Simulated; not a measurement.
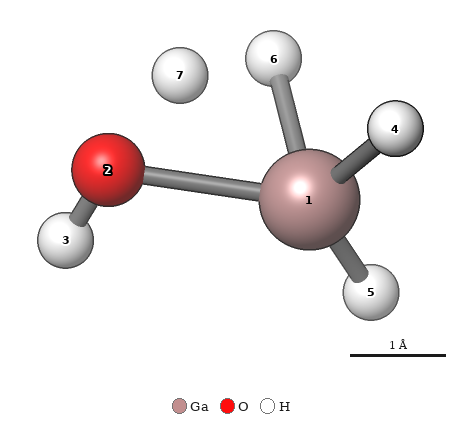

Figure 1. The input geometry (ball-and-stick view, seen at a tilt; atoms are numbered from 1 in the order of the input). Sticks mark near contacts. Bond lengths as drawn: Ga–H 1.57 to 1.87 Å, Ga–O 2.14 Å and H–O 1.01 Å.

**Geometry relaxation of GaH₅O**

System: GaH₅O.
Method: RKS r2SCAN-D4/def2-SVP.

The input holds or restrains some coordinates. It belongs to a series of runs on one base structure; here: pulled along the bonds that form and break, towards end B. Figures and captions count atoms from 1; the log counts them from 0 in places.

### The input
```yaml
crystal:
  periodic: [false, false, false]
  atoms:
    - { symbol: Ga, position_ang: [0.0, 0.0, 0.0] }
    - { symbol: O, position_ang: [0.0, 0.0, 2.14] }
    - { symbol: H, position_ang: [-0.9095, -0.2814, 2.4771] }
    - { symbol: H, position_ang: [1.3596, 0.0, -0.785] }
    - { symbol: H, position_ang: [-1.3596, 0.0, -0.785] }
    - { symbol: H, position_ang: [0.0838, 1.7726, 0.5897] }
    - { symbol: H, position_ang: [0.0648, 1.3714, 1.5381] }
basis:
  gaussian: { orbitals: def2-SVP }
hamiltonian:
  xc: r2scan
  dispersion: d4
relax:
  f_tol: 0.15
  max_steps: 25
  restrain:
    - { distance: [0, 5], at: 1.57, k: 30.0 }
    - { distance: [6, 1], at: 1.01, k: 30.0 }
    - { distance: [0, 1], at: 2.99, k: 30.0 }
    - { distance: [6, 5], at: 1.86, k: 30.0 }
```

Run on 1 thread of Arm Neoverse V1, 24 GiB of memory available, shared host.

Run as:
```bash
dft run input.yaml --threads 1 --pin off --max-ram 2048MiB --backend cpu --events-out ev --progress --plain --runs-dir out
```

### Output
```
The last accepted step is kept in [file] (removed where the run ends without a failure and the disk answers)
Engine: dft, aarch64-unknown-linux-gnu
Functional definition: r2SCAN
  parameter k0 = 0.174
  parameter k1 = 0.065
  parameter a1 = 4.9479
  exchange = r2scan_x(k0 = k0, k1 = k1, a1 = a1)
  correlation = r2scan_c
788 factors; their error is unknown
mean field evaluation 1: about -54489.5368 eV, gradient 5.6e1 eV
mean field evaluation 2: about -54419.5344 eV, gradient 1.6e2 eV
mean field evaluation 4: about -54494.6741 eV, gradient 1.4e1 eV
mean field evaluation 8: about -54494.9972 eV, gradient 2.0e-1 eV
mean field evaluation 16: about -54494.9675 eV, gradient 2.3e-5 eV
mean field -54494.96750301 eV, -2002.6531177201 hartree, gradient 2.3e-5 eV, S^2 0.000000; 0 other end points of the search recorded, 0 dependent functions left out
the calculation of the forces begins
reference -54494.96751388 eV, -2002.6531181196 hartree; 22, 22 occupied and 49, 49 virtual orbitals, 788 factors
relax step   1: F+E_penalty+E_count = -54494.98978244 eV  Δ(F+E_penalty+E_count) = +0.000e0 eV  max|allowed force component| = 1.621e0 eV/Å  E_restraint = 26.11022996 eV  max|allowed force component, restraints' pulls added| = 2.720e1 eV/Å  Δτ_max = 0.0000 Å  (26 SCF iters, accepted)
  distance Ga 0 - H 5 = 1.8700 Å
  distance H 6 - O 1 = 1.4991 Å
  distance Ga 0 - O 1 = 2.1400 Å
  distance H 6 - H 5 = 1.0299 Å
these checks for a lower state are left out or cut short: starts, cluster_reference, orbital_swaps, neighbouring_geometries, increment
788 factors; their error is unknown
mean field -54494.71109847 eV, -2002.6436950271 hartree, gradient 1.6e-5 eV, S^2 0.000000; 0 other end points of the search recorded, 0 dependent functions left out
the calculation of the forces begins
reference -54494.71110929 eV, -2002.6436954246 hartree; 22, 22 occupied and 49, 49 virtual orbitals, 788 factors
relax step   2: F+E_penalty+E_count = -54494.73180402 eV  Δ(F+E_penalty+E_count) = +2.580e-1 eV  max|allowed force component| = 2.583e0 eV/Å  E_restraint = 11.75751210 eV  max|allowed force component, restraints' pulls added| = 1.848e1 eV/Å  Δτ_max = 0.1950 Å  (34 SCF iters, accepted)
  distance Ga 0 - H 5 = 1.7876 Å
  distance H 6 - O 1 = 1.3088 Å
  distance Ga 0 - O 1 = 2.3757 Å
  distance H 6 - H 5 = 1.3406 Å
these checks for a lower state are left out or cut short: starts, cluster_reference, orbital_swaps, neighbouring_geometries, increment
788 factors; their error is unknown
mean field evaluation 32: about -54495.2366 eV, gradient 2.4e-5 eV
mean field -54495.23657707 eV, -2002.6630060093 hartree, gradient 2.4e-5 eV, S^2 0.000000; 0 other end points of the search recorded, 0 dependent functions left out
the calculation of the forces begins
reference -54495.23658794 eV, -2002.6630064089 hartree; 22, 22 occupied and 49, 49 virtual orbitals, 788 factors
relax step   3: F+E_penalty+E_count = -54495.25535335 eV  Δ(F+E_penalty+E_count) = -5.235e-1 eV  max|allowed force component| = 3.010e0 eV/Å  E_restraint = 3.44320573 eV  max|allowed force component, restraints' pulls added| = 9.541e0 eV/Å  Δτ_max = 0.1949 Å  (32 SCF iters, accepted)
  distance Ga 0 - H 5 = 1.6942 Å
  distance H 6 - O 1 = 1.1160 Å
  distance Ga 0 - O 1 = 2.6080 Å
  distance H 6 - H 5 = 1.6213 Å
these checks for a lower state are left out or cut short: starts, cluster_reference, orbital_swaps, neighbouring_geometries, increment
788 factors; their error is unknown
mean field -54495.79050507 eV, -2002.6833624878 hartree, gradient 1.4e-5 eV, S^2 0.000000; 0 other end points of the search recorded, 0 dependent functions left out
the calculation of the forces begins
reference -54495.79051605 eV, -2002.6833628912 hartree; 22, 22 occupied and 49, 49 virtual orbitals, 788 factors
relax step   4: F+E_penalty+E_count = -54495.80875659 eV  Δ(F+E_penalty+E_count) = -5.534e-1 eV  max|allowed force component| = 1.256e0 eV/Å  E_restraint = 0.27523792 eV  max|allowed force component, restraints' pulls added| = 3.804e0 eV/Å  Δτ_max = 0.1945 Å  (31 SCF iters, accepted)
  distance Ga 0 - H 5 = 1.5907 Å
  distance H 6 - O 1 = 0.9788 Å
  distance Ga 0 - O 1 = 2.8624 Å
  distance H 6 - H 5 = 1.8340 Å
these checks for a lower state are left out or cut short: starts, cluster_reference, orbital_swaps, neighbouring_geometries, increment
788 factors; their error is unknown
mean field -54495.94744529 eV, -2002.6891299347 hartree, gradient 1.1e-5 eV, S^2 0.000000; 0 other end points of the search recorded, 0 dependent functions left out
the calculation of the forces begins
reference -54495.94745626 eV, -2002.6891303375 hartree; 22, 22 occupied and 49, 49 virtual orbitals, 788 factors
relax step   5: F+E_penalty+E_count = -54495.96553281 eV  Δ(F+E_penalty+E_count) = -1.568e-1 eV  max|allowed force component| = 7.342e-1 eV/Å  E_restraint = 0.02106203 eV  max|allowed force component, restraints' pulls added| = 6.388e-1 eV/Å  Δτ_max = 0.1946 Å  (27 SCF iters, accepted)
  distance Ga 0 - H 5 = 1.5875 Å
  distance H 6 - O 1 = 0.9848 Å
  distance Ga 0 - O 1 = 2.9699 Å
  distance H 6 - H 5 = 1.8674 Å
these checks for a lower state are left out or cut short: starts, cluster_reference, orbital_swaps, neighbouring_geometries, increment
788 factors; their error is unknown
mean field -54496.00381019 eV, -2002.6912013064 hartree, gradient 1.5e-5 eV, S^2 0.000000; 0 other end points of the search recorded, 0 dependent functions left out
the calculation of the forces begins
reference -54496.00382138 eV, -2002.6912017177 hartree; 22, 22 occupied and 49, 49 virtual orbitals, 788 factors
relax step   6: F+E_penalty+E_count = -54496.02178754 eV  Δ(F+E_penalty+E_count) = -5.625e-2 eV  max|allowed force component| = 6.774e-1 eV/Å  E_restraint = 0.01337471 eV  max|allowed force component, restraints' pulls added| = 3.891e-1 eV/Å  Δτ_max = 0.2000 Å  (27 SCF iters, accepted)
  distance Ga 0 - H 5 = 1.5686 Å
  distance H 6 - O 1 = 0.9884 Å
  distance Ga 0 - O 1 = 2.9706 Å
  distance H 6 - H 5 = 1.8668 Å
these checks for a lower state are left out or cut short: starts, cluster_reference, orbital_swaps, neighbouring_geometries, increment
788 factors; their error is unknown
mean field -54496.00442710 eV, -2002.6912239775 hartree, gradient 9.2e-6 eV, S^2 0.000000; 0 other end points of the search recorded, 0 dependent functions left out
the calculation of the forces begins
reference -54496.00443820 eV, -2002.6912243854 hartree; 22, 22 occupied and 49, 49 virtual orbitals, 788 factors
relax step   7: F+E_penalty+E_count = -54496.02243229 eV  Δ(F+E_penalty+E_count) = -6.448e-4 eV  max|allowed force component| = 8.552e-1 eV/Å  E_restraint = 0.01131491 eV  max|allowed force component, restraints' pulls added| = 2.384e-1 eV/Å  Δτ_max = 0.1172 Å  (26 SCF iters, accepted)
  distance Ga 0 - H 5 = 1.5708 Å
  distance H 6 - O 1 = 0.9899 Å
  distance Ga 0 - O 1 = 2.9729 Å
  distance H 6 - H 5 = 1.8676 Å
these checks for a lower state are left out or cut short: starts, cluster_reference, orbital_swaps, neighbouring_geometries, increment
788 factors; their error is unknown
mean field evaluation 64: about -54496.0387 eV, gradient 1.2e-2 eV
mean field -54496.00841734 eV, -2002.6913706159 hartree, gradient 7.5e-5 eV, S^2 0.000000; 0 other end points of the search recorded, 0 dependent functions left out
the calculation of the forces begins
reference -54496.00842843 eV, -2002.6913710237 hartree; 22, 22 occupied and 49, 49 virtual orbitals, 788 factors
relax step   8: F+E_penalty+E_count = -54496.02641017 eV  Δ(F+E_penalty+E_count) = -3.978e-3 eV  max|allowed force component| = 7.528e-1 eV/Å  E_restraint = 0.01180726 eV  max|allowed force component, restraints' pulls added| = 3.609e-2 eV/Å  Δτ_max = 0.0476 Å  (24 SCF iters, accepted)
```

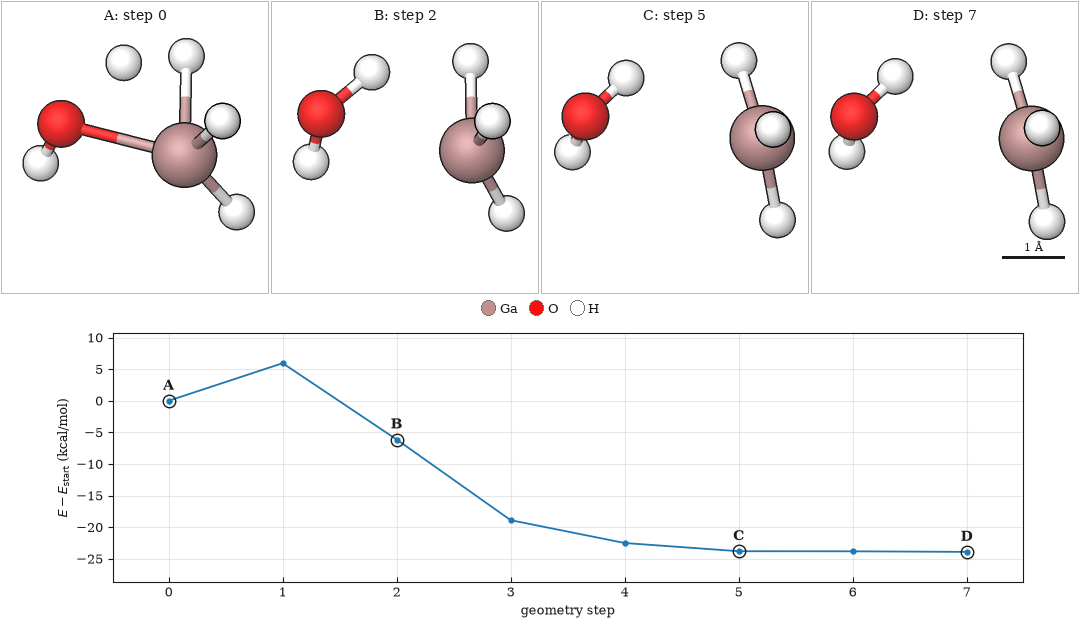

Figure 2. Frames of the restrained relaxation (ball-and-stick view, seen at a tilt) above the curves, on which the letters mark them (the first geometry is step 0 here and step 1 in the log).

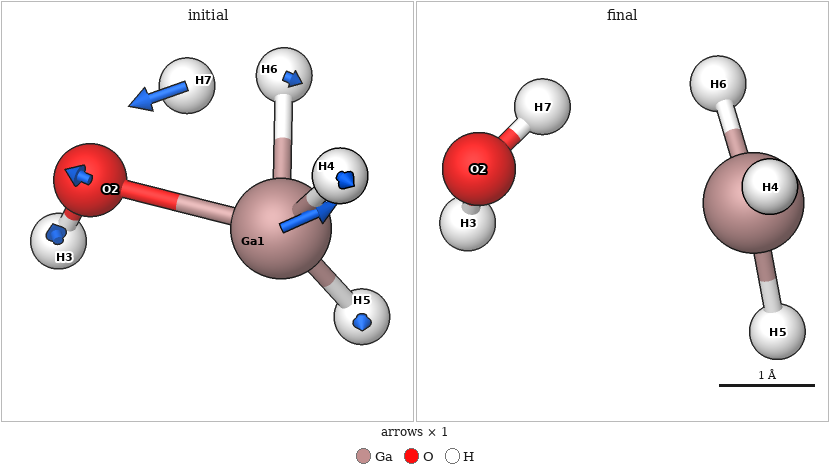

Figure 3. Before (left) and after (right) the restrained relaxation, at one scale (ball-and-stick view, seen at a tilt). The blue arrows give the displacements, at true length. The largest moves after the best rigid fit, 0.67 Å, are those of Ga1 and H7. By element the largest moves are H 0.67 Å, Ga 0.67 Å, O 0.32 Å. Among the contacts that change: Ga1–O2 2.140 → 2.974 Å, O2–H7 1.499 → 0.988 Å, Ga1–H6 1.870 → 1.573 Å, O2–H3 1.010 → 0.967 Å. New bonds form: O2–H7 (1.50 → 0.99 Å). Bonds break: Ga1–O2 (2.14 → 2.97 Å). Among the angles that change: H4–Ga1–H6 96.8° → 119.2°, H5–Ga1–H6 101.3° → 117.8°, H4–Ga1–H5 120.0° → 122.9°. After 7 geometry steps the energy has fallen by 23.9 kcal/mol. The largest force component goes from 1.6 to 0.75 eV/Å. (Atoms are counted from 1 in the order of the input.)

```
  distance Ga 0 - H 5 = 1.5733 Å
  distance H 6 - O 1 = 0.9881 Å
  distance Ga 0 - O 1 = 2.9738 Å
  distance H 6 - H 5 = 1.8660 Å
788 factors; their error is unknown
mean field -54496.00841734 eV, -2002.6913706159 hartree, gradient 7.5e-5 eV, S^2 0.000000; 1 other end points of the search recorded, 0 dependent functions left out
the calculation of the forces begins
reference -54496.00842843 eV, -2002.6913710237 hartree; 22, 22 occupied and 49, 49 virtual orbitals, 788 factors
Total energy: -54496.02642127 eV, -2002.6920322481 hartree
Atom 0 at     0.053407     0.439042    -0.490746 Å, force    -0.018062    -0.139117     0.445219 eV/Å
Atom 1 at    -0.013456     0.069793     2.459265 Å, force     0.052012     0.641664    -0.752761 eV/Å
Atom 2 at    -0.958616    -0.045127     2.629331 Å, force    -0.032177    -0.022520     0.011327 eV/Å
Atom 3 at     1.415791    -0.127514    -0.993086 Å, force    -0.005166    -0.002875    -0.003173 eV/Å
Atom 4 at    -1.322357    -0.204338    -0.861782 Å, force     0.010363    -0.000007    -0.001730 eV/Å
Atom 5 at     0.040323     1.756550     0.368978 Å, force     0.004893     0.166984    -0.145425 eV/Å
Atom 6 at     0.024009     0.974195     2.062940 Å, force    -0.011863    -0.644129     0.446543 eV/Å
Dipole moment:    -0.297955     0.185805     0.024331 e Å
```

### Trajectory as extended XYZ (Å, eV, eV/Å), 8 frames, from step=1 to step=8
```
7
Properties=species:S:1:pos:R:3:forces:R:3 step=1 energy=-54494.98978
Ga    0.0000    0.0000    0.0000    0.0995   1.1402   1.2706
O     0.0000    0.0000    2.1400   -1.3299  -0.3679  -1.2853
H    -0.9095   -0.2814    2.4771    1.5405   0.6100  -0.5934
H     1.3596    0.0000   -0.7850    0.0286  -0.4203   0.4425
H    -1.3596    0.0000   -0.7850   -0.0805  -0.2968   0.4293
H     0.0838    1.7726    0.5897    0.0499  -0.0908   1.3573
H     0.0648    1.3714    1.5381   -0.3081  -0.5744  -1.6210
7
Properties=species:S:1:pos:R:3:forces:R:3 step=2 energy=-54494.73180
Ga    0.0038    0.0729   -0.1190    0.2084   2.0858   1.2572
O     0.0014    0.0665    2.2567   -0.2562   1.3498  -2.2200
H    -0.9059   -0.2784    2.4772    0.8316   0.9922  -0.2480
H     1.3675   -0.0036   -0.7868    0.5997  -0.6759   0.0683
H    -1.3671   -0.0023   -0.7865   -0.5647  -0.5324   0.1964
H     0.0840    1.7657    0.4498   -0.0599  -0.6363   0.7325
H     0.0554    1.2418    1.6835   -0.7589  -2.5833   0.2136
7
Properties=species:S:1:pos:R:3:forces:R:3 step=3 energy=-54495.25535
Ga    0.0098    0.1591   -0.2489    0.1041   2.3909   0.9998
O     0.0081    0.1317    2.3590   -0.1613   1.5739  -2.0648
H    -0.9003   -0.2600    2.4767    0.9068   1.2686  -0.2892
H     1.3828   -0.0159   -0.7908    1.0453  -0.8905  -0.2299
H    -1.3802   -0.0127   -0.7868   -0.8706  -0.7429  -0.0151
H     0.0827    1.7471    0.3371   -0.1320  -0.5902   0.1558
H     0.0362    1.1132    1.8286   -0.8923  -3.0099   1.4435
7
Properties=species:S:1:pos:R:3:forces:R:3 step=4 energy=-54495.80876
Ga    0.0146    0.2872   -0.3952    0.1238   1.2557   0.5108
O     0.0156    0.1710    2.4649   -0.2506  -0.7127  -0.5044
H    -0.8868   -0.2219    2.4736    0.6604   0.8209  -0.1013
H     1.4312   -0.0596   -0.8074    0.4284  -0.7138  -0.2205
H    -1.4198   -0.0515   -0.7920   -0.3327  -0.5985  -0.0533
H     0.0788    1.7292    0.2731   -0.1238   0.0956   0.1321
H     0.0055    1.0081    1.9577   -0.5054  -0.1473   0.2366
7
Properties=species:S:1:pos:R:3:forces:R:3 step=5 energy=-54495.96553
Ga    0.0370    0.4451   -0.5066    0.0564  -0.2918   0.7342
O     0.0252    0.1210    2.4455   -0.3419   0.1084  -0.6380
H    -0.9027   -0.1797    2.5247    0.4960   0.4047  -0.0828
H     1.4635   -0.1760   -0.8447   -0.5339   0.1114  -0.1039
H    -1.4208   -0.1510   -0.7882    0.5437   0.0970  -0.0660
H     0.0549    1.7962    0.3267   -0.0233   0.0954  -0.2717
H    -0.0179    1.0069    2.0175   -0.1969  -0.5251   0.4282
7
Properties=species:S:1:pos:R:3:forces:R:3 step=6 energy=-54496.02179
Ga    0.0696    0.4395   -0.5042   -0.0798  -0.0698   0.5279
O    -0.0130    0.0849    2.4440   -0.3993   0.5930  -0.6012
H    -0.9401   -0.0830    2.6958    0.3597   0.0434  -0.1210
H     1.4080   -0.1385   -1.0199    0.1600  -0.0685  -0.0618
H    -1.3094   -0.1850   -0.8593   -0.1070  -0.0501  -0.0388
H     0.0772    1.7499    0.3581    0.0061   0.2294  -0.1315
H    -0.0533    0.9949    2.0604    0.0603  -0.6774   0.4264
7
Properties=species:S:1:pos:R:3:forces:R:3 step=7 energy=-54496.02243
Ga    0.0492    0.4467   -0.4854    0.0472  -0.1874   0.3994
O    -0.0217    0.0535    2.4605    0.2942   0.6972  -0.8552
H    -0.9658   -0.0227    2.6386   -0.2065  -0.0157   0.0264
H     1.4161   -0.1206   -0.9788   -0.0158   0.0138   0.0068
H    -1.3148   -0.2090   -0.8566   -0.0568  -0.0183  -0.0206
H     0.0263    1.7700    0.3606    0.0116   0.1748  -0.0926
H     0.0498    0.9448    2.0359   -0.0739  -0.6643   0.5357
7
Properties=species:S:1:pos:R:3:forces:R:3 step=8 energy=-54496.02641
Ga    0.0534    0.4390   -0.4907   -0.0181  -0.1391   0.4452
O    -0.0135    0.0698    2.4593    0.0520   0.6417  -0.7528
H    -0.9586   -0.0451    2.6293   -0.0322  -0.0225   0.0113
H     1.4158   -0.1275   -0.9931   -0.0052  -0.0029  -0.0032
H    -1.3224   -0.2043   -0.8618    0.0104   0.0000  -0.0017
H     0.0403    1.7566    0.3690    0.0049   0.1670  -0.1454
H     0.0240    0.9742    2.0629   -0.0119  -0.6441   0.4465
```

### Summary

| quantity | value |
| --- | --- |
| outcome | converged under the restraints of the input |
| total energy | −54496.0264 eV |
| mean-field energy | −54496.0084 eV |
| largest force (length of the vector) at the end, held atoms and coordinates included | 0.990 eV/Å |
| wall time | 26 s |
| peak memory | 0.12 GiB |
